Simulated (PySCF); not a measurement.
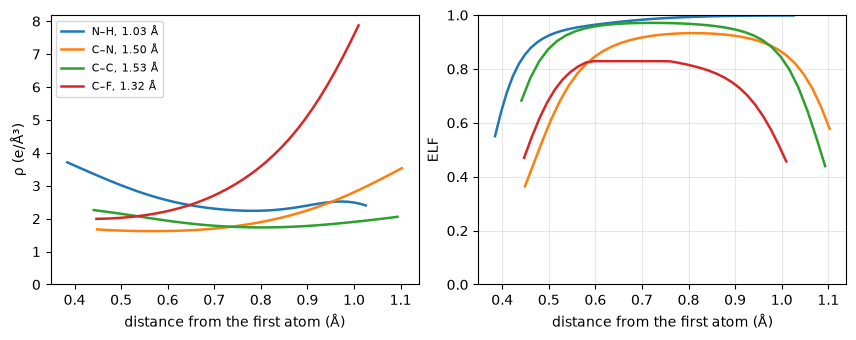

Figure. C4H7F3N (charge +1). Total electron density and ELF along straight lines between neighbouring atoms. The curves leave out the atomic cores.

Geometry: GFN2-xTB.

Method: PBE0/pcSseg-1, SCF density, gas phase, non-relativistic in PySCF 2.14.0.

```yaml
atoms:
  - { symbol: F, position_ang: [2.2158, 1.2318, 0.7626] }
  - { symbol: C, position_ang: [1.6688, 0.2743, 0.0296] }
  - { symbol: F, position_ang: [2.5481, -0.6996, -0.1493] }
  - { symbol: F, position_ang: [1.3957, 0.8005, -1.1841] }
  - { symbol: C, position_ang: [0.3675, -0.2452, 0.6552] }
  - { symbol: C, position_ang: [-0.7708, 0.7833, 0.5644] }
  - { symbol: N, position_ang: [-1.3293, 0.0634, -0.6217] }
  - { symbol: C, position_ang: [-0.4438, -1.1051, -0.3265] }
  - { symbol: H, position_ang: [0.5918, -0.6685, 1.6335] }
  - { symbol: H, position_ang: [-1.4502, 0.7492, 1.4149] }
  - { symbol: H, position_ang: [-0.4804, 1.8160, 0.3679] }
  - { symbol: H, position_ang: [-2.3399, -0.1094, -0.6286] }
  - { symbol: H, position_ang: [-1.0802, 0.5242, -1.5056] }
  - { symbol: H, position_ang: [0.0914, -1.4938, -1.1935] }
  - { symbol: H, position_ang: [-0.9888, -1.9132, 0.1592] }
```

Compare the contacts.

N–H (1.03 Å): ρ at the midpoint is about 2.9 e/Å³; the ELF climbs to about 1 towards the hydrogen, as it does in any bond to H; a covalent bond by its length.
C–N (1.50 Å): the density is about 1.8 e/Å³ at the midpoint; the ELF peaks at about 0.95 between the atoms, as expected for a covalent bond.
C–C (1.53 Å): ρ is about 1.7 e/Å³ halfway; the ELF peaks at about 1 between the atoms, as expected for a shared electron pair.
C–F (1.32 Å): ρ is about 2.5 e/Å³ halfway; the ELF peaks at about 0.85 between the atoms; a polar covalent bond.

Cost: the PBE0/pcSseg-1 NMR shielding run behind this (15 atoms in its input) took 24 s of wall time on one thread of Arm Neoverse V2, with a peak memory of 0.77 GiB. The host was shared, so the time is rough.
